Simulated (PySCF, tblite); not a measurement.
**C4H17BOSi2: geometry, infrared bands and NMR shifts**

Wanted: the infrared bands and NMR shifts of C4H17BOSi2 (`CCC[O+]([SiH3])[BH2-]C[SiH3]`), by calculation.

The runs use tblite 0.8.0 and PySCF 2.14.0, with density-fitted response routines of our own; the level of theory stands in each step. All values are computed, except where a source is named. Atoms count from 0, in the outputs and in this text.

### 1 The starting structure

25 atoms, charge 0, multiplicity 1; geometry from: force field or distance geometry start.

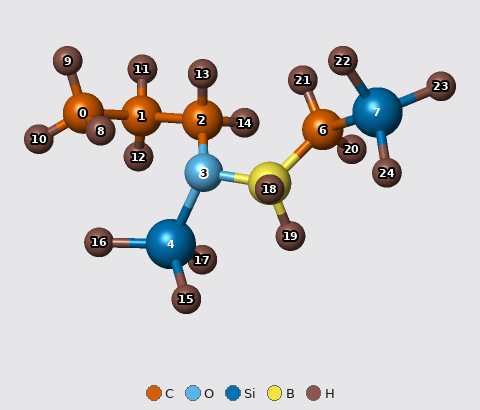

As it starts; carbon orange, oxygen blue, silicon blue, boron yellow, hydrogen brown, atoms numbered.

### 2 Optimising the geometry with GFN2-xTB

The job: settings as JSON, then the geometry in Å.

```
{"job": {"kind": "relax", "xc": "GFN2-xTB", "basis": "xTB"}, "charge": 0, "multiplicity": 1}
C     -2.837000     0.594900     0.788700
C     -2.266200     0.019200    -0.479800
C     -0.764200     0.258600    -0.397800
O     -0.158700    -0.302500     0.666100
Si    -0.796100    -1.825300     1.146200
B      1.270200    -0.363500     0.473700
C      1.832600     0.347200    -0.811100
Si     3.444500     1.256700    -0.397300
H     -1.992300     0.716300     1.520400
H     -3.203800     1.643900     0.633500
H     -3.680900     0.047900     1.224300
H     -2.681200     0.596900    -1.314300
H     -2.533300    -1.041900    -0.646700
H     -0.625600     1.370600    -0.345100
H     -0.356600    -0.175500    -1.323800
H      0.102300    -2.424300     2.146300
H     -2.121500    -1.750200     1.750700
H     -0.819500    -2.757400    -0.015400
H      1.871400     0.089700     1.430000
H      1.636800    -1.513100     0.442900
H      1.996400    -0.445800    -1.572600
H      1.190700     1.147100    -1.230600
H      3.051500     2.609400     0.106700
H      4.244700     1.414500    -1.612000
H      4.184900     0.511000     0.604600
```

Started as:

```
$ OMP_NUM_THREADS=1 python probes_run.py task.json out
```

One launch serves the whole session: the jobs run in the order shown.

Standard output:

```text
step      E/eV     max force
  0    -706.76600    3.643
  1    -707.25141    1.806
  2    -707.47166    0.934
  3    -707.59343    0.651
  4    -707.68035    0.537
  5    -707.73181    0.529
  6    -707.78139    0.484
  7    -707.84231    0.497
  8    -707.90580    0.495
  9    -707.96187    0.519
 10    -708.01278    0.630
 11    -708.06095    0.537
 12    -708.09641    0.353
 13    -708.12353    0.424
 14    -708.14641    0.388
 15    -708.16662    0.359
 16    -708.18471    0.257
 17    -708.19914    0.235
 18    -708.21028    0.239
 19    -708.21860    0.237
 20    -708.22462    0.192
 21    -708.22925    0.145
 22    -708.23290    0.108
 23    -708.23621    0.124
 24    -708.23963    0.147
 25    -708.24297    0.132
 26    -708.24613    0.126
 27    -708.24915    0.135
 28    -708.25204    0.128
 29    -708.25477    0.115
 30    -708.25738    0.107
 31    -708.26037    0.125
 32    -708.26440    0.161
 33    -708.26952    0.176
 34    -708.27499    0.158
 35    -708.28011    0.148
 36    -708.28500    0.153
 37    -708.29086    0.196
 38    -708.29813    0.187
 39    -708.30539    0.231
 40    -708.31184    0.191
 41    -708.31865    0.190
 42    -708.32537    0.173
 43    -708.33094    0.178
 44    -708.33270    0.255
 45    -708.33862    0.147
 46    -708.34215    0.107
 47    -708.34952    0.200
 48    -708.35292    0.231
 49    -708.35925    0.243
 50    -708.36530    0.168
 51    -708.37182    0.147
 52    -708.37714    0.163
 53    -708.38259    0.138
 54    -708.38753    0.181
 55    -708.39240    0.207
 56    -708.39698    0.187
 57    -708.40242    0.153
 58    -708.40833    0.139
 59    -708.41390    0.128
 60    -708.41730    0.120
 61    -708.42002    0.120
 62    -708.42292    0.152
 63    -708.42754    0.187
 64    -708.43516    0.179
 65    -708.44113    0.152
 66    -708.44347    0.110
 67    -708.44563    0.088
 68    -708.44720    0.101
 69    -708.44869    0.106
 70    -708.45010    0.080
 71    -708.45122    0.069
 72    -708.45208    0.056
 73    -708.45285    0.061
 74    -708.45367    0.073
 75    -708.45468    0.067
 76    -708.45587    0.086
 77    -708.45726    0.103
 78    -708.45884    0.105
 79    -708.46049    0.094
 80    -708.46212    0.088
 81    -708.46378    0.087
 82    -708.46563    0.097
 83    -708.46782    0.104
 84    -708.47045    0.142
 85    -708.47301    0.141
 86    -708.47654    0.156
 87    -708.48006    0.120
 88    -708.48393    0.125
 89    -708.48706    0.123
 90    -708.49085    0.104
 91    -708.49413    0.120
 92    -708.49655    0.180
 93    -708.49885    0.138
 94    -708.50109    0.081
 95    -708.50304    0.104
 96    -708.50406    0.106
 97    -708.50557    0.099
 98    -708.50699    0.079
 99    -708.50822    0.071
100    -708.50918    0.078
101    -708.50997    0.070
102    -708.51090    0.065
103    -708.51178    0.045
104    -708.51237    0.050
105    -708.51293    0.049
106    -708.51352    0.049
107    -708.51408    0.048
108    -708.51466    0.053
109    -708.51536    0.052
110    -708.51608    0.062
111    -708.51675    0.062
112    -708.51733    0.047
113    -708.51790    0.049
114    -708.51852    0.050
115    -708.51929    0.060
116    -708.52042    0.080
117    -708.52193    0.093
118    -708.52350    0.103
119    -708.52483    0.069
120    -708.52595    0.092
121    -708.52713    0.085
122    -708.52861    0.075
123    -708.52986    0.092
124    -708.53144    0.075
125    -708.53279    0.081
126    -708.53396    0.063
127    -708.53487    0.054
128    -708.53557    0.060
129    -708.53622    0.044
130    -708.53683    0.040
131    -708.53730    0.041
132    -708.53779    0.063
133    -708.53851    0.056
134    -708.53945    0.049
135    -708.54022    0.056
136    -708.54084    0.053
137    -708.54151    0.051
138    -708.54231    0.056
139    -708.54326    0.066
140    -708.54414    0.059
141    -708.54502    0.052
142    -708.54574    0.052
143    -708.54642    0.049
144    -708.54722    0.052
145    -708.54823    0.061
146    -708.54930    0.060
147    -708.55028    0.054
148    -708.55103    0.050
149    -708.55172    0.051
150    -708.55246    0.053
151    -708.55300    0.070
152    -708.55378    0.057
153    -708.55440    0.050
154    -708.55529    0.057
155    -708.55590    0.058
156    -708.55713    0.059
157    -708.55815    0.061
158    -708.55906    0.067
159    -708.55994    0.074
160    -708.56099    0.081
161    -708.56202    0.089
162    -708.56311    0.060
163    -708.56419    0.057
164    -708.56480    0.046
165    -708.56556    0.040
166    -708.56620    0.042
167    -708.56680    0.038
168    -708.56728    0.043
169    -708.56765    0.043
170    -708.56798    0.039
171    -708.56829    0.037
172    -708.56859    0.028
173    -708.56886    0.032
174    -708.56907    0.032
175    -708.56923    0.032
176    -708.56938    0.026
177    -708.56953    0.020
178    -708.56967    0.022
179    -708.56981    0.022
180    -708.56995    0.021
181    -708.57007    0.022
182    -708.57019    0.018
183    -708.57029    0.016
184    -708.57038    0.019
185    -708.57047    0.021
186    -708.57060    0.023
187    -708.57077    0.028
188    -708.57096    0.035
189    -708.57116    0.035
190    -708.57134    0.031
191    -708.57157    0.033
192    -708.57186    0.041
193    -708.57218    0.048
194    -708.57247    0.038
195    -708.57271    0.033
196    -708.57292    0.028
197    -708.57316    0.039
198    -708.57342    0.041
199    -708.57369    0.052
200    -708.57393    0.036
201    -708.57415    0.026
202    -708.57433    0.034
203    -708.57458    0.036
204    -708.57483    0.032
205    -708.57511    0.029
206    -708.57544    0.042
207    -708.57580    0.043
208    -708.57612    0.040
209    -708.57637    0.038
210    -708.57657    0.036
211    -708.57680    0.032
212    -708.57706    0.035
213    -708.57731    0.030
214    -708.57754    0.028
215    -708.57778    0.037
216    -708.57801    0.037
217    -708.57823    0.029
218    -708.57841    0.028
219    -708.57855    0.021
220    -708.57865    0.020
221    -708.57873    0.019
222    -708.57879    0.014
223    -708.57885    0.016
224    -708.57890    0.016
225    -708.57895    0.013
226    -708.57898    0.010
```

Step by step: (not every step is listed)

```
step  energy from step 0 (eV)  largest force (eV/Å)
   0                   0.0000                3.6430
   1                  -0.4854                1.8061
   2                  -0.7057                0.9336
   3                  -0.8274                0.6515
   4                  -0.9144                0.5372
   5                  -0.9658                0.5285
   6                  -1.0154                0.4837
   7                  -1.0763                0.4967
   8                  -1.1398                0.4954
  29                  -1.4888                0.1146
  50                  -1.5993                0.1679
  71                  -1.6852                0.0692
  92                  -1.7305                0.1799
 113                  -1.7519                0.0492
 134                  -1.7735                0.0491
 155                  -1.7899                0.0577
 176                  -1.8034                0.0262
 197                  -1.8072                0.0389
 218                  -1.8124                0.0279
 221                  -1.8127                0.0185
 222                  -1.8128                0.0142
 223                  -1.8129                0.0158
 224                  -1.8129                0.0162
 225                  -1.8130                0.0132
 226                  -1.8130                0.0105
```

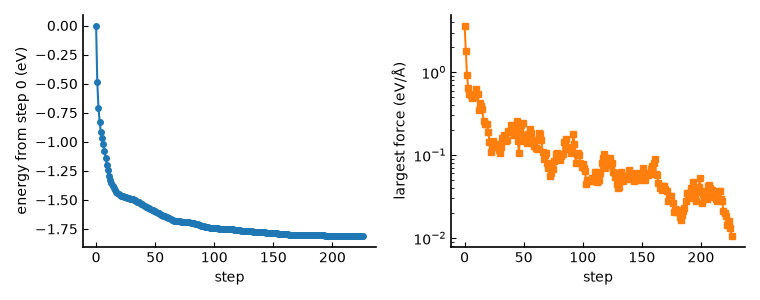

Energy and largest force along the relaxation.

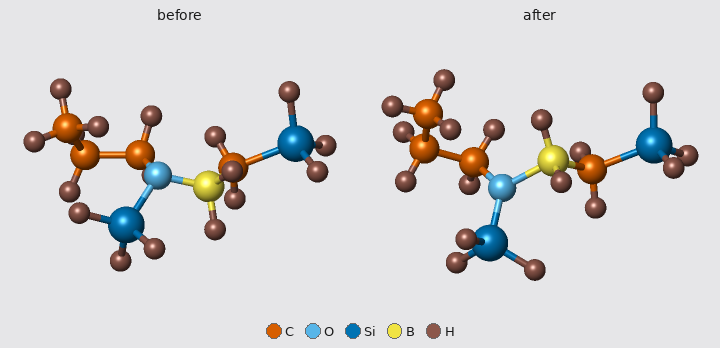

The geometry before (left) and after (right).

Distances of close pairs at the start and the end, largest changes first:

```
  bond  before (Å)  after (Å)  change (Å)
 O3–B5       1.443      1.691      +0.248
 C2–O3       1.347      1.415      +0.068
O3–Si4       1.719      1.655      -0.064
 C0–H8       1.124      1.087      -0.037
 B5–C6       1.572      1.608      +0.036
 C0–H9       1.122      1.087      -0.035
C2–H13       1.122      1.092      -0.030
B5–H18       1.217      1.188      -0.029
```

The final coordinates are the input of the step that follows.

### 3 Vibrational analysis with GFN2-xTB

The job: settings as JSON, then the geometry in Å.

```
{"job": {"kind": "ir", "xc": "GFN2-xTB", "basis": "xTB"}, "charge": 0, "multiplicity": 1}
C     -2.644297     0.945292     1.029751
C     -2.618568     0.065640    -0.213276
C     -1.217003    -0.049184    -0.807444
O     -0.310408    -0.689840     0.070085
Si    -0.392914    -2.285975     0.499178
B      0.980832     0.239633     0.642146
C      2.054648     0.259008    -0.555153
Si     3.653293     1.161299    -0.106539
H     -1.946360     0.568643     1.772874
H     -2.356923     1.964151     0.780909
H     -3.641664     0.963428     1.462489
H     -3.278146     0.480084    -0.978790
H     -2.977165    -0.936604     0.036130
H     -0.814905     0.945049    -1.010962
H     -1.259470    -0.610482    -1.748153
H      0.956760    -2.821452     0.442027
H     -1.025119    -2.375825     1.814042
H     -1.238683    -2.897918    -0.531141
H      0.487274     1.289369     0.898666
H      1.313739    -0.380891     1.601829
H      2.313972    -0.763205    -0.848936
H      1.639011     0.730115    -1.451592
H      3.405896     2.577635     0.185109
H      4.589399     1.101459    -1.242756
H      4.315866     0.544715     1.047334
```

Standard output:

```text
mode    cm-1     km/mol
  1      42.2      0.03
  2      56.8      0.29
  3      62.3      0.56
  4      77.8      0.63
  5     108.4      0.55
  6     119.2      0.10
  7     126.6      2.03
  8     169.4      5.40
  9     189.2      0.53
 10     238.6      4.50
 11     247.8      5.43
 12     282.8     10.42
 13     375.6      2.37
 14     395.0     68.29
 15     495.0     11.40
 16     503.7     40.77
 17     534.9     54.60
 18     586.4     35.91
 19     611.0     53.90
 20     653.1      3.57
 21     712.9    335.70
 22     756.7    171.21
 23     762.5    101.72
 24     782.5    201.27
 25     796.9    243.66
 26     802.0     94.41
 27     810.7    244.11
 28     814.7    265.68
 29     818.6    272.03
 30     855.8     65.89
 31     905.7      6.89
 32     927.5     44.11
 33     936.9     32.39
 34     950.4     31.08
 35    1027.0    102.63
 36    1055.5    163.77
 37    1106.5      0.76
 38    1116.9      2.55
 39    1119.2     77.43
 40    1151.2     19.45
 41    1165.9    121.42
 42    1235.9     66.32
 43    1241.0     33.71
 44    1257.6      0.45
 45    1338.6      2.70
 46    1342.2      0.48
 47    1416.6      5.86
 48    1466.8      1.64
 49    1475.4      1.17
 50    1492.3      1.99
 51    1495.2      3.38
 52    1501.5      7.30
 53    2172.5    426.72
 54    2226.3    412.57
 55    2234.0    123.85
 56    2237.3    368.68
 57    2280.2    213.22
 58    2354.4    187.96
 59    2449.4    262.29
 60    2478.2    182.84
 61    2916.6    102.28
 62    2919.6     37.96
 63    2937.1     57.72
 64    2963.2     30.42
 65    2982.4     30.29
 66    2989.7     23.64
 67    3039.6     39.09
 68    3042.8     31.41
 69    3052.3     19.61
```

The strongest bands and the atoms that carry them (share of the mass-weighted mode):

```
cm⁻¹  km/mol                                   atoms
 713   335.7                       O3 38 %, Si4 26 %
 811   244.1                                H17 17 %
 815   265.7                      H23 17 %, H22 12 %
 819   272.0  H17 23 %, H16 17 %, H15 14 %, H23 13 %
2172   426.7                                H23 95 %
2226   412.6                      H22 73 %, H24 22 %
2237   368.7                                H17 92 %
2449   262.3                                H19 85 %
```

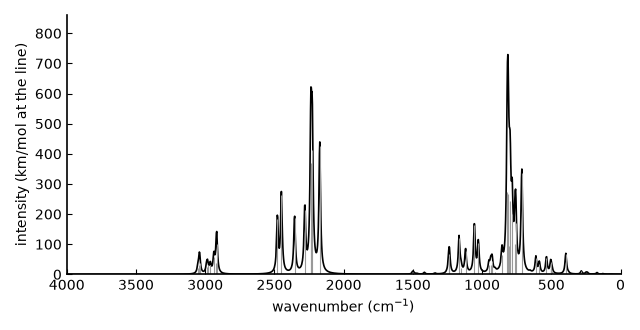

The infrared spectrum from these modes, unscaled. Lines are broadened to a width of 14 cm⁻¹ (Lorentzian).

### 4 NMR shieldings: PBE0/pcSseg-1

The job, as its differences from that of step 3:

```diff
@@ -1,2 +1,2 @@
-{"job": {"kind": "ir", "xc": "GFN2-xTB", "basis": "xTB"}, "charge": 0, "multiplicity": 1}
+{"job": {"kind": "nmr", "xc": "PBE0", "basis": "pcSseg-1"}, "charge": 0, "multiplicity": 1}
 C     -2.644297     0.945292     1.029751
```

With the program's defaults for keys left out, this is: GIAO PBE0/pcSseg-1 NMR shielding, non-relativistic, gas phase.

Standard output:

```text
coarse grid: 20304 points
cycle   1  E = -840.9485290231  dE =  4.337e-01  |g| = 6.245e-01  |ddm| = 4.180e+00
cycle   2  E = -840.8908393045  dE =  5.769e-02  |g| = 8.205e-01  |ddm| = 1.257e+00
cycle   3  E = -841.0376531898  dE = -1.468e-01  |g| = 1.025e-01  |ddm| = 7.775e-01
cycle   4  E = -841.0393465794  dE = -1.693e-03  |g| = 4.235e-02  |ddm| = 1.040e-01
cycle   5  E = -841.0397285013  dE = -3.819e-04  |g| = 7.458e-03  |ddm| = 3.542e-02
cycle   6  E = -841.0397406111  dE = -1.211e-05  |g| = 2.351e-03  |ddm| = 9.634e-03
cycle   7  E = -841.0397419043  dE = -1.293e-06  |g| = 4.365e-04  |ddm| = 2.142e-03
final grid: 182424 points
cycle   8  E = -841.0966867275  dE = -5.267e-05  |g| = 1.181e-02  |ddm| = 3.381e-02
cycle   9  E = -841.0966642820  dE =  2.245e-05  |g| = 1.618e-02  |ddm| = 1.839e-02
cycle  10  E = -841.0967159226  dE = -5.164e-05  |g| = 1.534e-03  |ddm| = 1.032e-02
cycle  11  E = -841.0967164238  dE = -5.012e-07  |g| = 2.803e-04  |ddm| = 1.545e-03
cycle  12  E = -841.0967164402  dE = -1.648e-08  |g| = 7.357e-05  |ddm| = 3.018e-04
cycle  13  E = -841.0967164414  dE = -1.207e-09  |g| = 2.208e-05  |ddm| = 7.829e-05
cycle  14  E = -841.0967164416  dE = -1.169e-10  |g| = 4.650e-06  |ddm| = 2.560e-05
converged SCF energy = -841.0967164416

GIAO shielding tensors (ppm)
atom      isotropic    diamagn.    paramagn.     s11        s22        s33       span
  0 C      174.120     247.761     -73.641    161.147    177.016    184.198     23.051
  1 C      158.082     251.839     -93.756    147.661    157.247    169.339     21.677
  2 C      110.598     244.991    -134.394     83.761     91.133    156.899     73.138
  3 O      327.723     406.885     -79.162    298.511    321.973    362.685     64.173
  4 Si     378.846     882.208    -503.362    339.303    346.128    451.109    111.807
  5 B       90.985     192.009    -101.024     60.088     75.962    136.906     76.818
  6 C      188.636     256.221     -67.585    177.496    189.669    198.744     21.249
  7 Si     427.377     879.030    -451.653    398.090    405.831    478.209     80.119
  8 H       30.074      32.156      -2.082     25.376     30.718     34.130      8.754
  9 H       30.669      30.440       0.229     26.572     28.564     36.873     10.301
 10 H       30.557      27.636       2.922     25.801     27.659     38.213     12.412
 11 H       30.222      30.106       0.116     25.198     28.271     37.197     11.999
 12 H       29.983      31.970      -1.987     25.787     29.611     34.551      8.763
 13 H       27.628      33.483      -5.855     22.420     29.475     30.989      8.570
 14 H       27.684      32.814      -5.131     22.876     27.700     32.474      9.598
 15 H       26.699      31.047      -4.348     22.524     26.258     31.314      8.789
 16 H       26.828      30.681      -3.853     23.065     25.169     32.249      9.184
 17 H       27.054      31.117      -4.063     23.693     25.514     31.955      8.262
 18 H       28.300      34.743      -6.443     22.962     28.692     33.247     10.285
 19 H       28.204      34.464      -6.259     23.846     27.605     33.162      9.316
 20 H       31.742      34.116      -2.373     26.748     31.301     37.178     10.430
 21 H       31.545      34.706      -3.161     26.602     31.473     36.561      9.958
 22 H       27.997      28.539      -0.542     24.377     26.407     33.208      8.831
 23 H       27.727      27.807      -0.080     24.321     25.373     33.487      9.166
 24 H       28.012      28.458      -0.446     24.417     26.396     33.224      8.806
```

Wall time 1.8 min (1 thread of Arm Neoverse N1, shared host); peak memory 1 GiB.

Shifts follow as δ = σ(reference) − σ, with reference shieldings (ppm) from runs at the same level and on the same kind of geometry: ¹H TMS 31.72, ¹³C TMS 186.9, ²⁹Si TMS 349.2, ¹⁷O H2O 336.1, ¹¹B BF3·OEt2 100.1. The references are single molecules in the gas phase, so shifts against H2O, NH3, PH3, H3PO4 or CFCl3 are not on the usual liquid scales and can be off by tens of ppm. Atoms listed in one row are averaged.

```
        atoms                                environment  σ (ppm)  δ (ppm)  δ scaled to CDCl3
           C2                        sp3 CH2 bonded to O    110.6     76.3               72.6
           C1                                    sp3 CH2    158.1     28.8               26.2
           C0                              methyl carbon    174.1     12.8               10.6
           C6                 sp3 CH2 bonded to B and Si    188.6     -1.7               -3.6
H15, H16, H17          hydrogen on a silicon bonded to O    26.86     4.86                  –
     H13, H14         hydrogen on an sp3 CH2 bonded to O    27.66     4.06               3.93
H22, H23, H24          hydrogen on a silicon bonded to C    27.91     3.80                  –
     H18, H19         hydrogen on a boron bonded to C, O    28.25     3.46                  –
     H11, H12                     hydrogen on an sp3 CH2    30.10     1.61               1.63
  H8, H9, H10                hydrogen on a methyl carbon    30.43     1.28               1.32
     H20, H21  hydrogen on an sp3 CH2 bonded to B and Si    31.64     0.07               0.17
           O3             donor oxygen of a Lewis adduct    327.7      8.4                  –
          Si4                   silicon bonded to O, 3 H    378.8    -29.7                  –
          Si7                   silicon bonded to C, 3 H    427.4    -78.2                  –
           B5                  boron bonded to C, O, 2 H     91.0      9.1                  –
```

The scaled column applies a straight-line fit of computed shieldings to shifts measured in CDCl3 (root-mean-square error 0.16 ppm for H, 1.9 ppm for C).

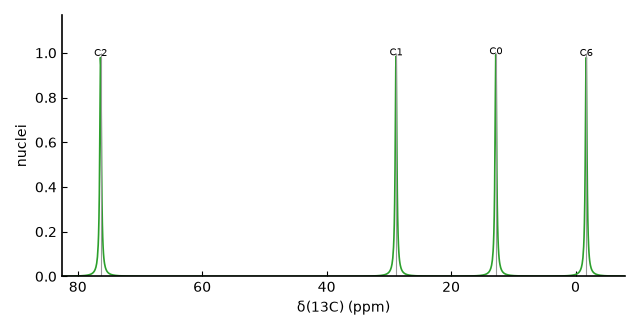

¹³C lines at the computed shifts, without couplings. Lines are broadened to a width of 0.31 ppm (Lorentzian).

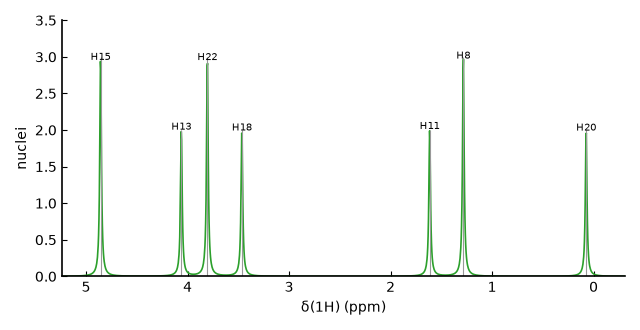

¹H lines at the computed shifts, without couplings. Lines are broadened to a width of 0.02 ppm (Lorentzian).

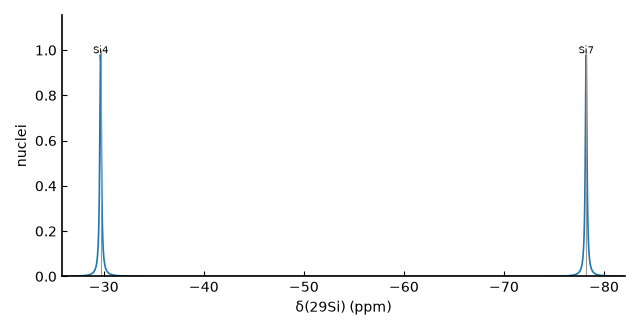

²⁹Si lines at the computed shifts, without couplings. Lines are broadened to a width of 0.19 ppm (Lorentzian).

Charges from the same density, by scheme (e):

```
atoms  Mulliken    IAO  Hirshfeld  ESP fit
   C0     -0.28  -0.42      -0.12    -0.28
   C1     -0.31  -0.26      -0.07     0.14
   C2      0.08  -0.05       0.03    -0.24
   O3     -0.70  -0.45      -0.07    -0.11
  Si4      0.67   0.85       0.42     0.51
   B5      0.15  -0.13       0.00     0.16
   C6     -0.72  -0.66      -0.24    -0.29
  Si7      0.49   0.61       0.30     0.38
```

Mulliken charges:

C0 -0.28; C1 -0.31; C2 0.08; O3 -0.70; Si4 0.67; B5 0.15; C6 -0.72; Si7 0.49; H8 0.14; H9 0.12; H10 0.12; H11 0.13; H12 0.13; H13 0.15; H14 0.13; H15 -0.06; H16 -0.06; H17 -0.10; H18 -0.03; H19 -0.02; H20 0.13; H21 0.13; H22 -0.09; H23 -0.10; H24 -0.09

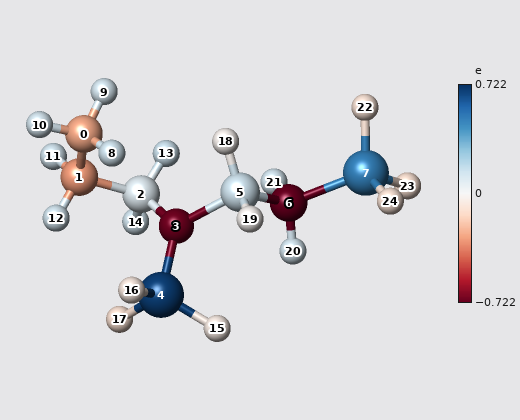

Mulliken charges, as colours on the atoms.

Mayer bond orders: C0–C1 1.05, C1–C2 1.05, C2–O3 0.77, O3–Si4 0.76, O3–B5 0.35, B5–C6 0.94, C6–Si7 0.96.

### 5 Results

| quantity | value |
| --- | --- |
| strongest single infrared mode (GFN2-xTB) | 2172 cm⁻¹, 427 km/mol |
| zero-point energy (GFN2-xTB) | 122.6 kcal/mol |
| ¹³C shifts against TMS (PBE0/pcSseg-1) | 76.3, 28.8, 12.8, -1.7 ppm |
| ¹H shifts against TMS (PBE0/pcSseg-1, means over atoms taken as alike) | 4.86, 4.06, 3.80, 3.46, 1.61, 1.28, 0.07 ppm |
| ¹⁷O shifts against H2O (PBE0/pcSseg-1) | 8.4 ppm |
| ²⁹Si shifts against TMS (PBE0/pcSseg-1) | -29.7, -78.2 ppm |
| ¹¹B shifts against BF3·OEt2 (PBE0/pcSseg-1) | 9.1 ppm |

**Reading.** Over 226 steps the energy fell by 1.813 eV; of the close pairs, O3–B5 changed most, 1.443 to 1.691 Å. No mode is imaginary among the 69: a minimum at this level. The strongest single mode, at 2172 cm⁻¹, moves mainly H23. Unscaled tight-binding wavenumbers are off by several per cent, some by more. Its intensities can rank the bands wrongly. At PBE0/pcSseg-1: Shielding is most anisotropic at Si4 (span 112 ppm, paramagnetic term -503 ppm).
